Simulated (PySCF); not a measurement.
# C6H8O2: what the fields show

```json
{"atom": "C", "x (Å)": "3.4805", "y (Å)": "0.0695", "z (Å)": "-0.0761"}
{"atom": "C", "x (Å)": "2.2506", "y (Å)": "0.4491", "z (Å)": "0.2367"}
{"atom": "C", "x (Å)": "1.0727", "y (Å)": "-0.3150", "z (Å)": "-0.2273"}
{"atom": "O", "x (Å)": "1.1084", "y (Å)": "-1.3055", "z (Å)": "-0.9153"}
{"atom": "O", "x (Å)": "-0.0549", "y (Å)": "0.2487", "z (Å)": "0.2285"}
{"atom": "C", "x (Å)": "-1.2807", "y (Å)": "-0.3555", "z (Å)": "-0.1132"}
{"atom": "C", "x (Å)": "-2.4395", "y (Å)": "0.5530", "z (Å)": "-0.3774"}
{"atom": "C", "x (Å)": "-2.3884", "y (Å)": "-0.2550", "z (Å)": "0.8869"}
{"atom": "H", "x (Å)": "4.3517", "y (Å)": "0.6108", "z (Å)": "0.2505"}
{"atom": "H", "x (Å)": "3.6356", "y (Å)": "-0.8113", "z (Å)": "-0.6781"}
{"atom": "H", "x (Å)": "2.0343", "y (Å)": "1.3191", "z (Å)": "0.8378"}
{"atom": "H", "x (Å)": "-1.1505", "y (Å)": "-1.2574", "z (Å)": "-0.6992"}
{"atom": "H", "x (Å)": "-2.2626", "y (Å)": "1.6140", "z (Å)": "-0.2994"}
{"atom": "H", "x (Å)": "-3.1372", "y (Å)": "0.2728", "z (Å)": "-1.1506"}
{"atom": "H", "x (Å)": "-3.0522", "y (Å)": "-1.0978", "z (Å)": "0.9982"}
{"atom": "H", "x (Å)": "-2.1753", "y (Å)": "0.2696", "z (Å)": "1.8048"}
```

Geometry: GFN2-xTB.

The calculation used PBE0/pcSseg-1, SCF density, gas phase, non-relativistic in PySCF 2.14.0.

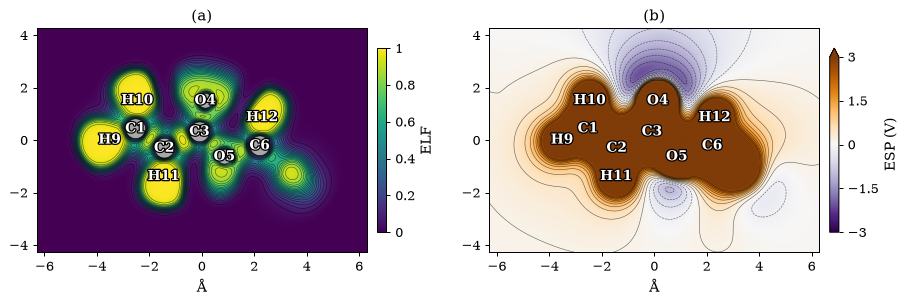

Figure 1. (a) ELF; (b) electrostatic potential on the plane of atoms C2, C3 and O5. Grey discs cover the atomic cores in the ELF map.

Question: What do the fields say about this system?

Answer: The plane passes through C, O and H nuclei.
C–O (1.21 Å): the ELF peaks at about 0.85 between the atoms (a short, multiple covalent bond).
C–C (1.32 Å): the ELF peaks at about 0.95 between the atoms; a short, multiple covalent bond.
C–H (1.08 Å): the ELF climbs to about 1 towards the hydrogen, as it does in any bond to H (a covalent bond by its length).
C–O (1.34 Å): the ELF peaks at about 0.85 between the atoms (a shared but strongly polarised pair).
C–C (1.48 Å): the ELF peaks at about 0.95 between the atoms, as expected for a covalent bond.
The ELF also peaks beside O5 and O4, away from the bonds: lone-pair regions.
In this plane, outside the dense part of the molecule, the potential is most negative (−2.1 V) near O4.

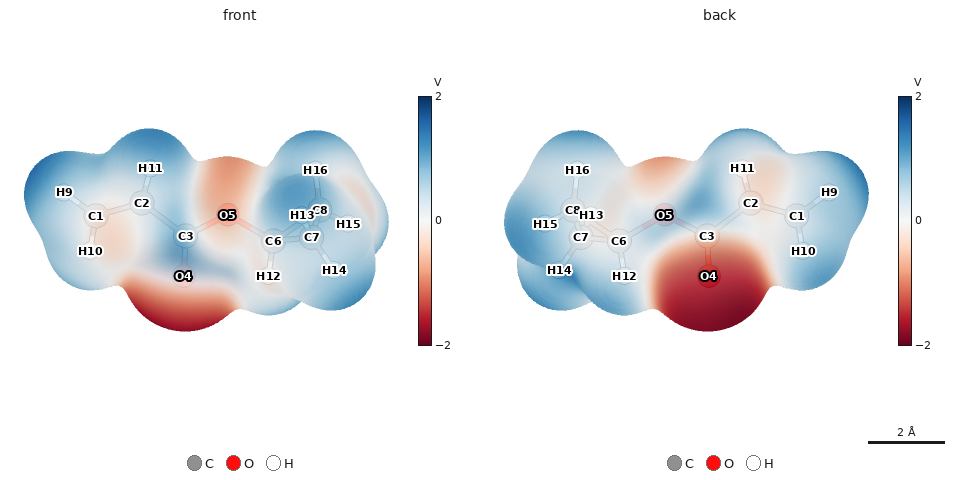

Figure 2. The electrostatic potential painted on the density surface at 0.004 e/bohr³, seen from the front and from behind; the colour scale runs from red (negative) to blue (positive).

Question: Where is the surface potential most negative and most positive?

Answer: The most negative region (about −1.9 V, or −44 kcal/mol for a unit charge) lies over O4, the most positive (about +1.5 V, or +35 kcal/mol for a unit charge) over C6, C7, C8 and H9. O4 is a likely acceptor of a hydrogen bond.

Question: What dipole moment does the calculation give?

Answer: Its dipole moment is 1.76 D.

The PBE0/pcSseg-1 NMR shielding run behind this (16 atoms in its input) took 17 s (wall time) on one thread of AMD EPYC 9R45, with a peak memory of 0.79 GiB. The host was shared with other jobs.
